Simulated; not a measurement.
## Run report: AcC, single-point calculation (part 2 of 2)

AcC (slab, 8 atoms in the cell); DFT PBE, scalar-relativistic, plane waves, PAW, no spin polarisation; cutoff 600 eV, 9×9×1 k-mesh, Gaussian smearing of 0.1 eV. It belongs to a series of runs on one base structure; here: vacuum: 10.

Geometry of the input (Å; fractional positions):
```
3.9875  0.0000  0.0000
0.0000  3.9875  0.0000
0.0000  0.0000  18.4587
Ac 0.0000  0.0000  0.2709
C  0.5000  0.5000  0.2709
Ac 0.5000  0.5000  0.4236
C  0.0000  0.0000  0.4236
Ac 0.0000  0.0000  0.5764
C  0.5000  0.5000  0.5764
Ac 0.5000  0.5000  0.7291
C  0.0000  0.0000  0.7291
```

Output, continued
```
  k-point 0: bands = ["-66.6335", "-66.6335", "-66.6335", "-66.6335", "-66.6286", "-66.6286", "-66.6071", "-66.6071", "-66.5868", "-66.5868", "-65.9759", "-65.9759", "-65.9670", "-65.9670", "-65.9668", "-65.9668", "-65.9591", "-65.9590", "-65.9484", "-65.9483", "-27.4416", "-27.4414", "-26.8795", "-26.8099", "-7.6930", "-7.6211", "-7.1088", "-6.9705", "-6.9705", "-6.9524", "-6.9524", "-6.5518", "-6.5518", "-6.4903", "-6.2931", "-6.2931", "-1.9281", "-1.7325", "-1.4083", "-1.3672", "5.6584", "5.8180", "6.5422", "6.9273", "7.0891", "7.0891", "7.1086", "7.1086", "7.1540", "7.2238", "7.2238", "7.3483", "7.3696", "7.3696", "8.1216", "8.4191", "9.0636", "9.1642", "9.9937", "9.9937"]
  k-point 1: bands = ["-66.6335", "-66.6335", "-66.6335", "-66.6335", "-66.6285", "-66.6285", "-66.6071", "-66.6071", "-66.5868", "-66.5868", "-65.9759", "-65.9759", "-65.9670", "-65.9670", "-65.9668", "-65.9668", "-65.9591", "-65.9590", "-65.9484", "-65.9483", "-27.4374", "-27.4373", "-26.8735", "-26.8080", "-7.6717", "-7.6372", "-7.2676", "-7.1259", "-6.9582", "-6.9498", "-6.9342", "-6.7232", "-6.5332", "-6.4039", "-6.3994", "-6.2872", "-1.7147", "-1.5625", "-1.2371", "-1.2051", "5.5487", "5.7077", "6.3980", "6.6391", "6.6882", "6.6925", "6.7535", "6.8322", "6.8557", "6.9775", "7.0888", "7.1345", "7.6245", "7.8431", "8.4701", "8.5405", "9.2241", "9.3419", "9.7932", "10.0592"]
  k-point 2: bands = ["-66.6335", "-66.6335", "-66.6335", "-66.6335", "-66.6285", "-66.6285", "-66.6071", "-66.6070", "-66.5869", "-66.5869", "-65.9759", "-65.9758", "-65.9670", "-65.9670", "-65.9668", "-65.9668", "-65.9591", "-65.9590", "-65.9483", "-65.9483", "-27.4268", "-27.4267", "-26.8576", "-26.8040", "-7.7142", "-7.6646", "-7.5424", "-7.4583", "-7.1052", "-6.9323", "-6.8967", "-6.8872", "-6.5360", "-6.4827", "-6.3847", "-6.2757", "-1.2121", "-1.1467", "-0.8171", "-0.8042", "5.1495", "5.2688", "5.7802", "5.7967", "6.1688", "6.1772", "6.3005", "6.3212", "6.4455", "6.5246", "6.6045", "6.8749", "8.4113", "8.6652", "8.8525", "9.0896", "9.4534", "9.7803", "9.9544", "10.2631"]
  k-point 14: bands = ["-66.6335", "-66.6335", "-66.6335", "-66.6335", "-66.6284", "-66.6284", "-66.6067", "-66.6067", "-66.5869", "-66.5869", "-65.9755", "-65.9755", "-65.9671", "-65.9671", "-65.9668", "-65.9668", "-65.9592", "-65.9592", "-65.9482", "-65.9482", "-27.3748", "-27.3748", "-26.7795", "-26.7773", "-7.7091", "-7.6937", "-7.6715", "-7.6394", "-7.3930", "-7.3365", "-7.2405", "-7.2085", "-6.9100", "-6.8782", "-6.7812", "-6.7535", "-1.6205", "-1.6075", "-1.2021", "-1.1996", "5.8912", "5.9093", "6.6419", "6.8210", "6.8866", "7.0080", "7.0284", "7.0495", "7.2160", "7.3064", "7.3964", "7.4384", "7.8491", "7.8677", "8.8209", "8.8725", "10.1859", "10.2310", "11.1909", "11.2339"]
```

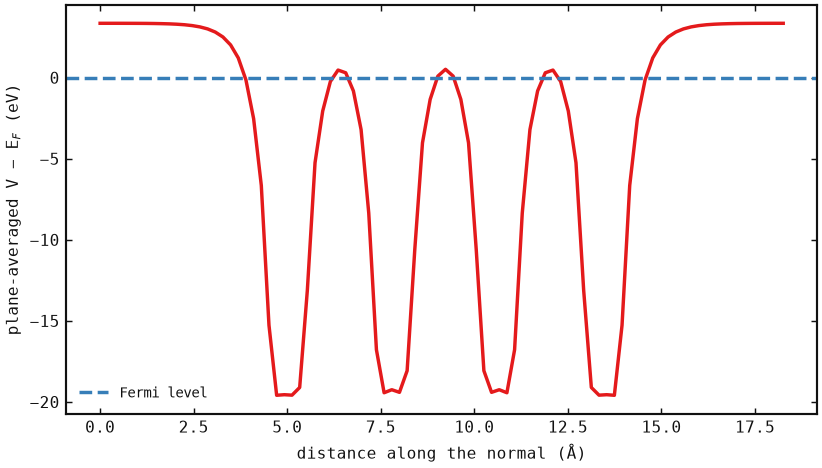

*Plane average of the electrostatic potential energy of an electron across the cell, from the Fermi level.*

The vacuum level lies 3.34 eV above the Fermi level.

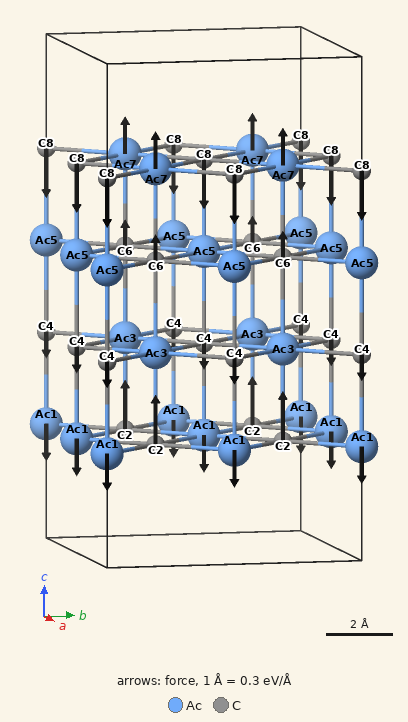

*Forces on the atoms as black arrows (ball-and-stick view of the 2 × 2 repeat of the cell, with the vacuum cut short, seen slightly off an axis; atoms are numbered from 1 in the order of the input); the smallest are left out.*

The largest act on C2, C8 (0.46 eV/Å); Ac1, Ac7 (0.35 eV/Å); C4, C6 (0.24 eV/Å). The geometry is not a stationary point of this energy.

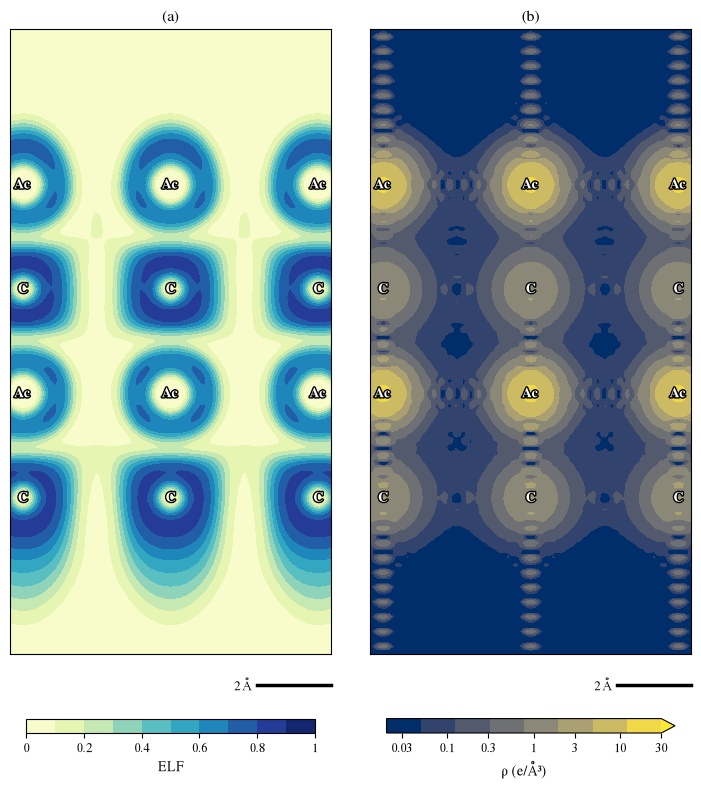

*(a) ELF; (b) valence pseudo-density on the (100) plane of the calculation cell, a cut from vacuum to vacuum.*

The plane passes through C and Ac nuclei. Ac–C (2.82 Å): ρ at the midpoint is about 0.58 e/Å³; the ELF peaks at about 0.85 in the valence shell of C, 0.8 Å from its nucleus, and drops to about 0.20 between the two atoms; no shared pair; the contact is polar. The density dies away to nearly zero in the vacuum. The strong features right at Ac lie inside the PAW spheres (semicore, d or f shells) and say nothing about bonding. The plotted fields are those of the smooth pseudo-waves, so they aren't physical inside the PAW spheres.

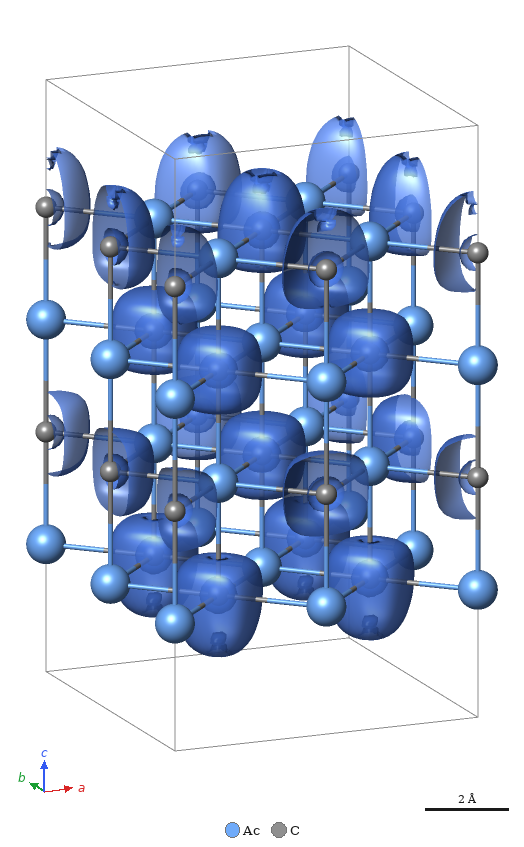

*Isosurface of the ELF at 0.65 (blue), seen slightly off an axis. Core shells and regions of very low density are left out. Sticks mark near contacts.*

Counts are for one cell; the picture repeats the cell along the surface. Profiles from the grid: Ac–C (2.82 Å): the ELF peaks at about 0.85 in the valence shell of C, 0.8 Å from its nucleus, and drops to about 0.20 between the two atoms; a polar contact without a shared pair, in a metal.

Key numbers

```json
{"quantity": "outcome", "value": "converged"}
{"quantity": "electrons treated", "value": "100"}
{"quantity": "free energy", "value": "−65136.5310 eV"}
{"quantity": "work function, top face", "value": "3.34 eV"}
{"quantity": "work function, bottom face", "value": "3.34 eV"}
{"quantity": "Fermi energy", "value": "6.812 eV"}
{"quantity": "gap on the k-point mesh", "value": "none (metallic)"}
{"quantity": "work function (upper face)", "value": "3.34 eV"}
{"quantity": "largest force (length of the vector)", "value": "0.460 eV/Å"}
{"quantity": "hardware", "value": "2 threads of Arm Neoverse V2, 24 GiB of memory available, shared host"}
{"quantity": "wall time", "value": "34 s (CPU time 68 s)"}
{"quantity": "peak memory", "value": "1.2 GiB"}
```

Notes

Warnings of the run: the density in the vacuum is higher than it should be, so vacuum levels may be off; the exchange-correlation potential is rough where the density is thin. Spin–orbit coupling is left out, which matters for Ac.
